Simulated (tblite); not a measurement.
Geometry relaxation of PF$_{3}$

The run: geometry relaxation of PF$_{3}$, SMILES FP(F)F. Method and program: GFN2-xTB geometry optimisation, gas phase (tblite 0.8.0).

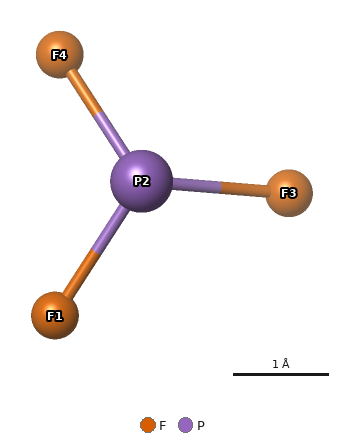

**Figure 1.** The structure as given in the input (ball-and-stick view, seen at a tilt; atoms are numbered from 1 in the order of the input). Bond lengths as drawn: F–P 1.70 to 1.73 Å.

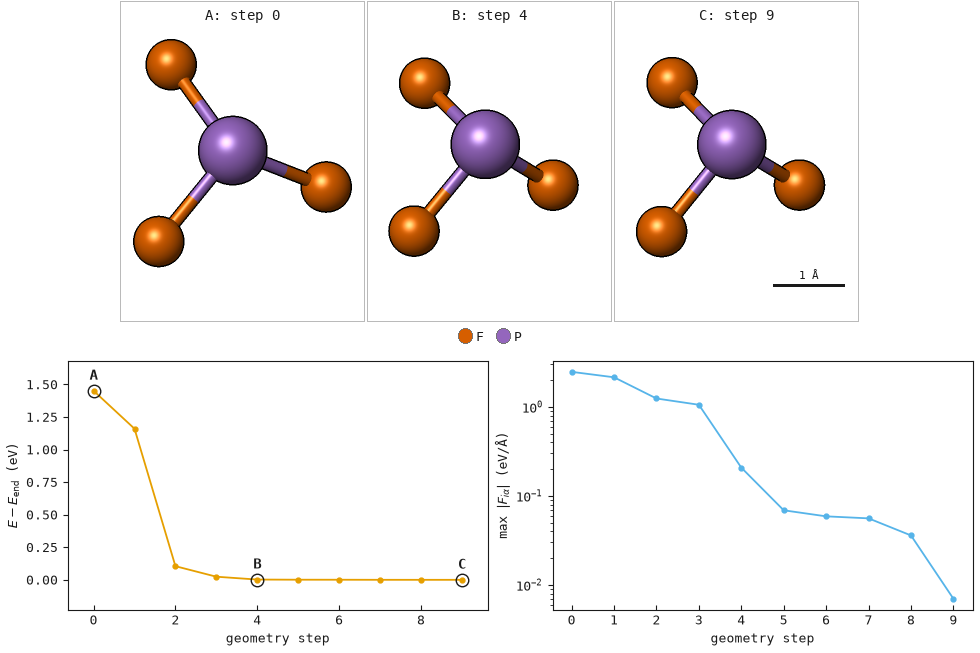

**Figure 2.** Frames of the relaxation (ball-and-stick view, seen at a tilt) above the curves, on which the letters mark them (steps are counted from 0).

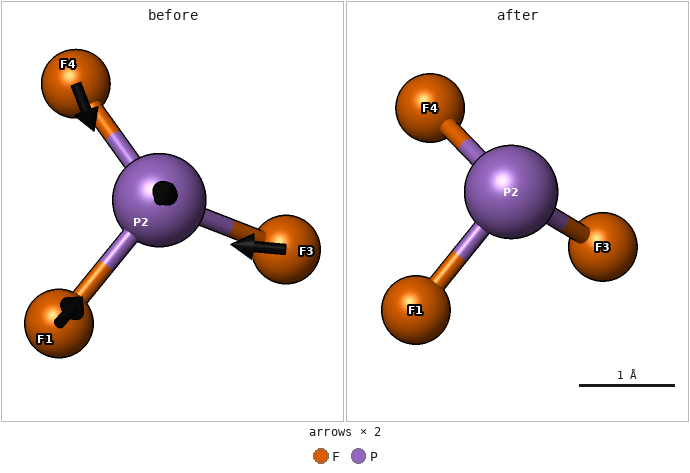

**Figure 3.** Before (left) and after (right) the relaxation, at one scale (ball-and-stick view, seen at a tilt). The black arrows give the displacements, magnified 2 times. After 9 geometry steps the energy has fallen by 1.452 eV. Largest force component: 2.5 eV/Å at the start, 0.007 eV/Å at the end. The atom that moves furthest after the best rigid fit is F3 (0.30 Å). Largest moves by element: F 0.30 Å, P 0.21 Å. Distances before and after: P2–F3 1.734 → 1.598 Å, P2–F4 1.723 → 1.598 Å, F1–P2 1.702 → 1.598 Å. Among the angles that change: F1–P2–F3 110.6° → 93.9°, F3–P2–F4 109.4° → 93.9°, F1–P2–F4 108.3° → 94.0°. (Atoms are counted from 1 in the order of the input.)

The input and output of the run follow.

### The input
```
{"job": {"kind": "relax", "xc": "GFN2-xTB", "basis": "xTB"}, "charge": 0, "multiplicity": 1}
F     -1.013200    -1.248200    -0.149600
P      0.002300    -0.008900     0.425100
F      1.623600    -0.236300    -0.146200
F     -0.602500     1.498200    -0.152200
```

The first line tells a small driver script what to run in tblite; the rest is the geometry in Å.

Run as:
```bash
OMP_NUM_THREADS=1 python <driver script> task.json out
```

### The program's output
```
step      E/eV     max force
  0    -456.90783    2.491
  1    -457.19933    2.259
  2    -458.25472    1.383
  3    -458.33560    1.111
  4    -458.35743    0.250
  5    -458.35861    0.079
  6    -458.35883    0.064
  7    -458.35938    0.056
  8    -458.35950    0.037
  9    -458.35953    0.008
```

### Trajectory as extended XYZ (Å, eV, eV/Å), 10 frames, from step=0 to step=9
```
4
Properties=species:S:1:pos:R:3:forces:R:3 step=0 energy=-456.90783
F    -1.0132   -1.2482   -0.1496    1.2450   1.5020  -0.8940
P     0.0023   -0.0089    0.4251    0.1070   0.2220   2.4790
F     1.6236   -0.2363   -0.1462   -2.1370   0.2730  -0.8150
F    -0.6025    1.4982   -0.1522    0.7850  -1.9970  -0.7690
4
Properties=species:S:1:pos:R:3:forces:R:3 step=1 energy=-457.19933
F    -0.9954   -1.2268   -0.1623    1.2840   1.5420  -0.6710
P     0.0039   -0.0058    0.4605    0.0720   0.1430   1.8800
F     1.5931   -0.2324   -0.1579   -2.1530   0.2900  -0.6210
F    -0.5913    1.4697   -0.1632    0.7970  -1.9750  -0.5880
4
Properties=species:S:1:pos:R:3:forces:R:3 step=2 energy=-458.25472
F    -0.8825   -1.0911   -0.2245    0.8490   0.9510   0.5370
P     0.0107    0.0079    0.6343   -0.1360  -0.2870  -1.2440
F     1.4032   -0.2070   -0.2152   -1.1540   0.1960   0.3800
F    -0.5211    1.2950   -0.2175    0.4400  -0.8600   0.3270
4
Properties=species:S:1:pos:R:3:forces:R:3 step=3 energy=-458.33560
F    -0.8368   -1.0375   -0.2342    0.1720   0.0860   0.4950
P     0.0105    0.0073    0.6658   -0.1580  -0.2990  -1.0580
F     1.3308   -0.1967   -0.2261   -0.0400   0.0220   0.3080
F    -0.4942    1.2316   -0.2284    0.0260   0.1910   0.2550
4
Properties=species:S:1:pos:R:3:forces:R:3 step=4 energy=-458.35743
F    -0.8432   -1.0466   -0.2239    0.1150   0.0300   0.1280
P     0.0081    0.0028    0.6410   -0.0750  -0.1160  -0.2080
F     1.3445   -0.1984   -0.2184   -0.0920   0.0180   0.0460
F    -0.4991    1.2469   -0.2215    0.0530   0.0690   0.0350
4
Properties=species:S:1:pos:R:3:forces:R:3 step=5 energy=-458.35861
F    -0.8416   -1.0465   -0.2213    0.0330  -0.0600   0.0030
P     0.0067    0.0006    0.6363   -0.0340  -0.0120   0.0300
F     1.3436   -0.1982   -0.2173   -0.0360   0.0030  -0.0240
F    -0.4985    1.2489   -0.2206    0.0380   0.0690  -0.0090
4
Properties=species:S:1:pos:R:3:forces:R:3 step=6 energy=-458.35883
F    -0.8410   -1.0476   -0.2209    0.0240  -0.0590  -0.0080
P     0.0060    0.0002    0.6361   -0.0240   0.0120   0.0310
F     1.3431   -0.1981   -0.2175   -0.0380   0.0020  -0.0210
F    -0.4979    1.2503   -0.2206    0.0380   0.0450  -0.0020
4
Properties=species:S:1:pos:R:3:forces:R:3 step=7 energy=-458.35938
F    -0.8380   -1.0520   -0.2201   -0.0040  -0.0380  -0.0220
P     0.0033   -0.0004    0.6364    0.0050   0.0560   0.0040
F     1.3395   -0.1978   -0.2187   -0.0250  -0.0010  -0.0030
F    -0.4945    1.2550   -0.2205    0.0240  -0.0180   0.0200
4
Properties=species:S:1:pos:R:3:forces:R:3 step=8 energy=-458.35950
F    -0.8369   -1.0539   -0.2202   -0.0060  -0.0170  -0.0120
P     0.0024    0.0003    0.6368    0.0060   0.0360  -0.0050
F     1.3376   -0.1977   -0.2192   -0.0110  -0.0010   0.0020
F    -0.4929    1.2561   -0.2202    0.0110  -0.0180   0.0150
4
Properties=species:S:1:pos:R:3:forces:R:3 step=9 energy=-458.35953
F    -0.8365   -1.0548   -0.2204   -0.0020  -0.0010  -0.0020
P     0.0022    0.0010    0.6368    0.0020   0.0070  -0.0030
F     1.3367   -0.1976   -0.2194   -0.0010   0.0000   0.0010
F    -0.4921    1.2562   -0.2200    0.0010  -0.0050   0.0030
```

### Results in brief

| quantity | value |
| --- | --- |
| outcome | converged |
| total energy | −458.3595 eV |
| hardware | 1 CPU thread, shared host |
| peak memory | 0.18 GiB |

The GFN2-xTB geometry optimisation behind this (4 atoms in its input) took 0.03 s (wall time) on one thread of Arm Neoverse V1. The machine was shared with other jobs, which can slow a run.
